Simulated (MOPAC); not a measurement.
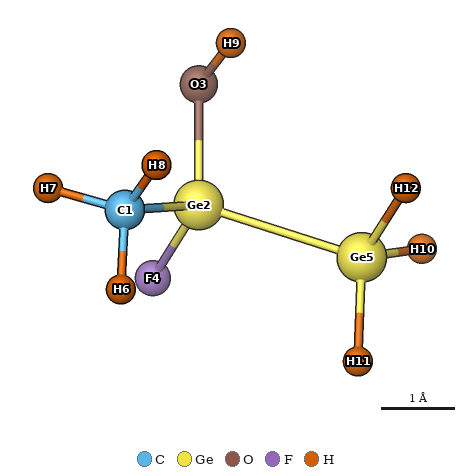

**Figure 1.** The structure (ball-and-stick view, seen at a tilt; atoms are numbered from 1 in the order of the input). Sticks mark near contacts.

**Run report: CH7FGe2O, polarizability calculation**

System: CH7FGe2O.
Method: AM1, closed shell (MOPAC 23.2.5).

The geometry: force field.

Input file (calc.mop)
```
STATIC 1SCF AM1 AUX(PRECISION=6) THREADS=1

[CH3][Ge]([OH])([F])[GeH3]
C     0.000000  0    0.000000  0    0.000000  0   0   0   0
Ge    1.940237  1    0.000000  0    0.000000  0   1   0   0
O     1.763145  1  108.275430  1    0.000000  0   2   1   0
F     1.735371  1  108.052220  1  123.942540  1   2   3   1
Ge    2.409971  1  108.041310  1 -119.314590  1   2   4   3
H     1.143259  1  107.103280  1   55.580830  1   1   2   4
H     1.129087  1  105.872550  1  113.941230  1   1   6   2
H     1.047217  1  112.802270  1 -124.464190  1   1   7   6
H     1.001041  1  108.041980  1 -174.869490  1   3   2   4
H     1.552667  1  108.034790  1   58.697280  1   5   2   4
H     1.523069  1  111.638640  1  119.006990  1   5  10   2
H     1.551959  1  111.593580  1 -121.863760  1   5  11  10
```

Hardware: 1 thread of Arm Neoverse N1, 98 GiB of memory available, shared host.

Launch command:
```bash
mopac calc.mop
```

The program's output
```
MOPAC v23.2.5
AM1 CALCULATION RESULTS

 *  AM1        - The AM1 Hamiltonian to be used
 *  STATIC     - CALCULATE STATIC FIELD POLARIZABILITIES
 *  1SCF       - DO 1 SCF AND THEN STOP
 *  THREADS=1  - MULTI-THREADING NOT USED
 *  AUX        - OUTPUT AUXILIARY INFORMATION
STATIC 1SCF AM1 AUX(PRECISION=6) THREADS=1

 [CH3][Ge]([OH])([F])[GeH3]
  ATOM    CHEMICAL      BOND LENGTH      BOND ANGLE     TWIST ANGLE
 NUMBER    SYMBOL       (ANGSTROMS)      (DEGREES)       (DEGREES)
   (I)                     NA:I           NB:NA:I       NC:NB:NA:I       NA    NB    NC
     1       C          0.00000000       0.0000000       0.0000000        0     0     0
     2      Ge          1.94023700  *    0.0000000       0.0000000        1     0     0
     3       O          1.76314500  *  108.2754300  *    0.0000000        2     1     0
     4       F          1.73537100  *  108.0522200  *  123.9425400  *     2     3     1
     5      Ge          2.40997100  *  108.0413100  * -119.3145900  *     2     4     3
     6       H          1.14325900  *  107.1032800  *   55.5808300  *     1     2     4
     7       H          1.12908700  *  105.8725500  *  113.9412300  *     1     6     2
     8       H          1.04721700  *  112.8022700  * -124.4641900  *     1     7     6
     9       H          1.00104100  *  108.0419800  * -174.8694900  *     3     2     4
    10       H          1.55266700  *  108.0347900  *   58.6972800  *     5     2     4
    11       H          1.52306900  *  111.6386400  *  119.0069900  *     5    10     2
    12       H          1.55195900  *  111.5935800  * -121.8637600  *     5    11    10

          CARTESIAN COORDINATES

    NO.       ATOM           X           Y           Z

     1         C          0.0000      0.0000      0.0000
     2        Ge          1.9402      0.0000      0.0000
     3         O          2.4931      1.6742      0.0000
     4         F          2.6464     -0.7995     -1.3688
     5        Ge          2.6917     -1.1279      1.9928
     6         H         -0.3362     -1.0899     -0.0787
     7         H         -0.3304      0.4951     -0.9594
     8         H         -0.3640      0.4855      0.8535
     9         H          2.1548      2.1125      0.8340
    10         H          4.2429     -1.0688      2.0226
    11         H          2.1850     -2.5636      1.9503
    12         H          2.1409     -0.3641      3.2264

           Empirical Formula: C H7 O Ge2 F  =    12 atoms

      MOLECULAR POINT GROUP   :   C1

      RHF CALCULATION, NO. OF DOUBLY OCCUPIED LEVELS = 16

 -------------------------------------------------------------------------------
 STATIC 1SCF AM1 AUX(PRECISION=6) THREADS=1

 [CH3][Ge]([OH])([F])[GeH3]

     1SCF WAS SPECIFIED, SO BFGS WAS NOT USED
     SCF FIELD WAS ACHIEVED

                              AM1 CALCULATION

          FINAL HEAT OF FORMATION =       -117.76159 KCAL/MOL =    -492.71451 KJ/MOL

          COSMO AREA              =        147.29 SQUARE ANGSTROMS
          COSMO VOLUME            =        145.20 CUBIC ANGSTROMS

          IONIZATION POTENTIAL    =         10.481809 EV
          HOMO LUMO ENERGIES (EV) =        -10.482 -1.354
          NO. OF FILLED LEVELS    =         16
          MOLECULAR WEIGHT        =        199.2441         POINT GROUP:  C1

          MOLECULAR DIMENSIONS (Angstroms)

            Atom       Atom       Distance
            H    10    H     7     5.67924
            H    11    H     9     4.41698
            H    12    F     4     4.24164

          SCF CALCULATIONS        =          1

          WALL-CLOCK TIME         =      0.016 SECONDS
          COMPUTATION TIME        =      0.014 SECONDS

  ATOM    CHEMICAL      BOND LENGTH      BOND ANGLE     TWIST ANGLE
 NUMBER    SYMBOL       (ANGSTROMS)      (DEGREES)       (DEGREES)
   (I)                     NA:I           NB:NA:I       NC:NB:NA:I       NA    NB    NC
     1       C          0.00000000       0.0000000       0.0000000        0     0     0
     2      Ge          1.94023700  *    0.0000000       0.0000000        1     0     0
     3       O          1.76314500  *  108.2754300  *    0.0000000        2     1     0
     4       F          1.73537100  *  108.0522200  *  123.9425400  *     2     3     1
     5      Ge          2.40997100  *  108.0413100  * -119.3145900  *     2     4     3
     6       H          1.14325900  *  107.1032800  *   55.5808300  *     1     2     4
     7       H          1.12908700  *  105.8725500  *  113.9412300  *     1     6     2
     8       H          1.04721700  *  112.8022700  * -124.4641900  *     1     7     6
     9       H          1.00104100  *  108.0419800  * -174.8694900  *     3     2     4
    10       H          1.55266700  *  108.0347900  *   58.6972800  *     5     2     4
    11       H          1.52306900  *  111.6386400  *  119.0069900  *     5    10     2
    12       H          1.55195900  *  111.5935800  * -121.8637600  *     5    11    10

                             CARTESIAN COORDINATES

   1    C        0.000000000     0.000000000     0.000000000
   2   Ge        1.940237000     0.000000000     0.000000000
   3    O        2.493133332     1.674212035     0.000000000
   4    F        2.646399867    -0.799533876    -1.368792203
   5   Ge        2.691655778    -1.127929779     1.992763021
   6    H       -0.336226802    -1.089863209    -0.078682048
   7    H       -0.330405802     0.495130029    -0.959435101
   8    H       -0.364029369     0.485460311     0.853507088
   9    H        2.154776076     2.112457109     0.833989632
  10    H        4.242911137    -1.068844351     2.022604867
  11    H        2.185010959    -2.563635554     1.950346834
  12    H        2.140894261    -0.364110527     3.226383157

           Empirical Formula: C H7 O Ge2 F  =    12 atoms

      MOLECULAR POINT GROUP   :   C1

                  EIGENVALUES
 -46.74465 -36.00354 -29.27190 -17.76839 -15.82858 -15.60158 -14.58759 -14.51931
 -14.21502 -13.77446 -13.23103 -13.17209 -11.98534 -11.90102 -11.81444 -10.48181
  -1.35384   0.45033   0.67555   0.80038   0.81988   1.50228   3.23802   3.75910
   4.15793   4.75516   4.82652

              NET ATOMIC CHARGES AND DIPOLE CONTRIBUTIONS

  ATOM NO.   TYPE          CHARGE      No. of ELECS.   s-Pop       p-Pop
    1          C          -0.621316        4.6213     1.27245     3.34886
    2         Ge           1.739865        2.2601     0.64549     1.61464
    3          O          -0.641112        6.6411     1.87535     4.76577
    4          F          -0.477850        7.4778     1.91070     5.56715
    5         Ge          -1.178690        5.1787     0.97371     4.20498
    6          H           0.100697        0.8993     0.89930
    7          H           0.094723        0.9053     0.90528
    8          H           0.100168        0.8998     0.89983
    9          H           0.231260        0.7687     0.76874
   10          H           0.225043        0.7750     0.77496
   11          H           0.216885        0.7831     0.78312
   12          H           0.210328        0.7897     0.78967
 DIPOLE           X         Y         Z       TOTAL
 POINT-CHG.    -1.845     1.150     0.200     2.183
 HYBRID        -0.041    -0.416     0.999     1.083
 SUM           -1.886     0.734     1.198     2.352

          ATOMIC ORBITAL ELECTRON POPULATIONS

     Atom    s        px        py        pz
    1  C   1.27245   1.23799   1.06090   1.04998
    2 Ge   0.64549   0.61850   0.53636   0.45978
    3  O   1.87535   1.81124   1.48427   1.47026
    4  F   1.91070   1.90691   1.87833   1.78190
    5 Ge   0.97371   1.34113   1.36931   1.49454
    6  H   0.89930
    7  H   0.90528
    8  H   0.89983
    9  H   0.76874
   10  H   0.77496
   11  H   0.78312
   12  H   0.78967

    THE F-F METHOD IS PERFORMED USING BOTH AN ENERGY
    AND DIPOLE MOMENT EXPANSION.  THESE RESULTS ARE
    LISTED BELOW AS "H.o.F." AND "Dipole", RESPECTIVELY.

          MOLECULAR WEIGHT =  199.24

          ROTATIONAL CONSTANTS IN CM(-1)

          A =    0.10283117   B =    0.03976967   C =    0.03883007

           PRINCIPAL MOMENTS OF INERTIA IN UNITS OF 10**(-40)*GRAM-CM**2

          A =      272.2205   B =      703.8719   C =      720.9041

 ROTATION MATRIX FOR ORIENTATION OF MOLECULE:

         0.309917   -0.808143   -0.500856
        -0.468294    0.328712   -0.820152
         0.827437    0.488727   -0.276575

          CARTESIAN COORDINATES

    NO.       ATOM         X         Y         Z

     1         C       -1.3739    1.5779    0.9745
     2        Ge       -0.7726    0.0099    0.0028
     3         O       -1.3853    0.1134   -1.6473
     4         F       -1.3119   -1.4925    0.6834
     5        Ge        1.6373    0.0058    0.0003
     6         H       -1.0329    1.4529    2.0586
     7         H       -2.5021    1.5388    0.9993
     8         H       -1.0079    2.4488    0.5227
     9         H       -1.0053    0.9385   -2.0679
    10         H        2.1151   -1.2138   -0.8333
    11         H        2.1176   -0.0774    1.4433
    12         H        2.1297    1.3049   -0.6915

 ENERGY OF "REORIENTED" SYSTEM WITHOUT FIELD:     -117.76160 Kcal/mol

 APPLIED ELECTRIC FIELD MAGNITUDE:         0.10284 VOLTS PER ANGSTROM
    Step  1 of 36 done (+X)
    Step  2 of 36 done (-X)
    Step  3 of 36 done (+2X)
    Step  4 of 36 done (-2X)
    Step  5 of 36 done (+Y)
    Step  6 of 36 done (-Y)
    Step  7 of 36 done (+2Y)
    Step  8 of 36 done (-2Y)
    Step  9 of 36 done (+Y+X)

                     H.o.F.         Dipole

     X             -0.024712      -0.024686
     Y             -0.924793      -0.924735
     X             -0.004255      -0.004296

 MAGNITUDE:         0.925133       0.925074  (A.U.)
                    2.351454       2.351305  (DEBYE)

 Polarizability Tensor from Heat of Formation:

                     1          2          3
 ------------------------------------------
          1  50.683778
          2  -0.162538  45.313902
          3   1.047601  -1.786620  46.445595

    ROOT NO.    1           2           3

            43.96895    47.48284    50.99148

         1  -0.07504     0.27646    -0.95809
         2   0.79338     0.59859     0.11058
         3   0.60408    -0.75184    -0.26425

 Polarizability Tensor from Dipole Moment:

                     1          2          3
 ------------------------------------------
          1  50.644012
          2  -0.258463  45.314570
          3   1.095214  -1.774876  46.451394

    ROOT NO.    1           2           3

            43.98934    47.41889    51.00174

         1  -0.06842     0.30113    -0.95112
         2   0.79460     0.59292     0.13056
         3   0.60326    -0.74683    -0.27985

 Average Polarizability from:     H.o.F         Dipole
                               47.481091      47.469992  A.U.
                                7.035748       7.034103  ANG.**3
                            1.407112D-23   1.406783D-23  ESU

 *                    *
 * JOB ENDED NORMALLY *
 *                    *

 TOTAL JOB TIME:             0.10 SECONDS

 == MOPAC DONE ==
```

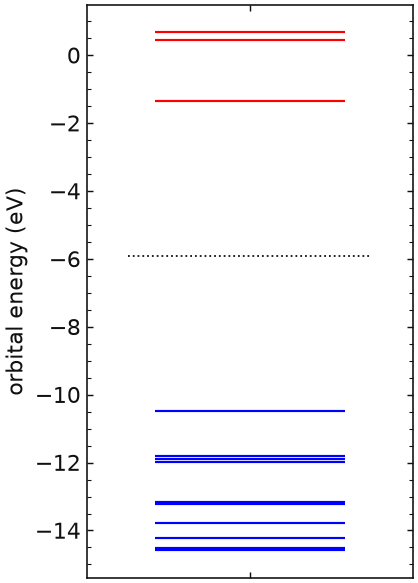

**Figure 2.** Orbital energies near the frontier; the dotted line parts filled from empty levels, and levels within 0.02 eV of each other stand side by side. Highest filled −10.48 eV, lowest empty −1.35 eV, 9.13 eV apart.

Results in brief

- outcome: converged
- heat of formation: −117.76 kcal/mol
- basis functions: 27
- HOMO: −10.48 eV
- LUMO: −1.35 eV
- dipole moment: 2.35 D
- peak memory: 0.12 GiB

MOPAC's energies along a path are heats of formation.
